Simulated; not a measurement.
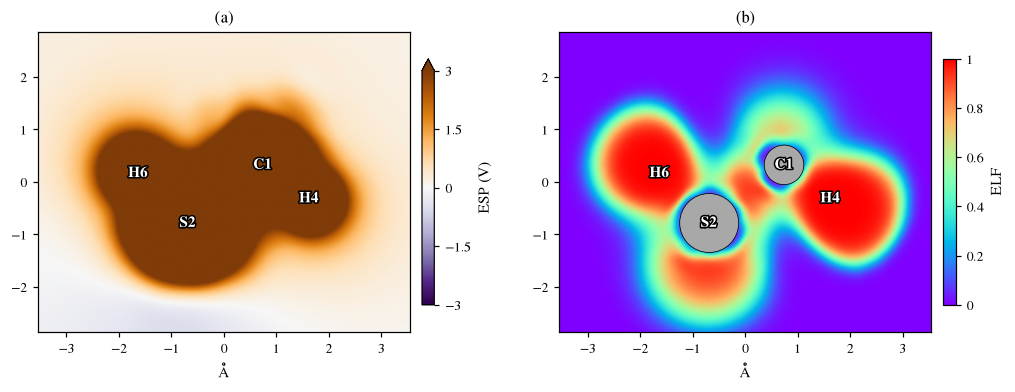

Figure 1: CH₄S···N₂. (a) electrostatic potential; (b) electron localisation function on the plane of atoms S2, C1 and H4. Grey discs cover the atomic cores in the ELF map.

Geometry: PBE0-D4/def2-TZVP.

Theory: RKS PBE0-D4/def2-TZVPPD.

Input

```
crystal:
  periodic: [false, false, false]
  atoms:
    - {symbol: C, position_ang: [-0.515851, 0.464270, -0.985738]}
    - {symbol: S, position_ang: [0.052842, -1.247051, -0.889159]}
    - {symbol: H, position_ang: [-0.245872, 1.023845, -0.091149]}
    - {symbol: H, position_ang: [-1.602805, 0.419341, -1.054952]}
    - {symbol: H, position_ang: [-0.132091, 0.961719, -1.875468]}
    - {symbol: H, position_ang: [1.366300, -0.982049, -0.818202]}
    - {symbol: N, position_ang: [0.538668, 0.083820, 2.491851]}
    - {symbol: N, position_ang: [0.538810, -0.723894, 3.222717]}
basis:
  gaussian: {orbitals: "def2-TZVPPD.json"}
hamiltonian: {xc: pbe0, dispersion: d4}
output: {orbitals: {seedname: orbitals}}
```

Launched as:

```sh
dft run in.yaml --threads 4 --pin off --events-out ev --progress --plain --max-ram 9574MiB
```

What do the fields say about this system?

Answer. The plane passes through C, S and H nuclei. C–S (1.81 Å): the ELF peaks at about 0.90 between the atoms, as expected for a shared electron pair. C–H (1.09 Å): the ELF climbs to about 1 towards the hydrogen, as it does in any bond to H; a covalent bond by its length. S–H (1.34 Å): the ELF climbs to about 1 towards the hydrogen. The ELF also peaks beside S2, away from the bonds: lone-pair regions. Outside the dense part of the complex the potential is most negative (−0.5 V) near S2.

The PBE0-D4/def2-TZVPPD run behind this (8 atoms in its input) took 2 s of wall time on 4 threads of Intel Xeon Platinum 8259CL. The host was shared, so the time is rough. The program was a development build.
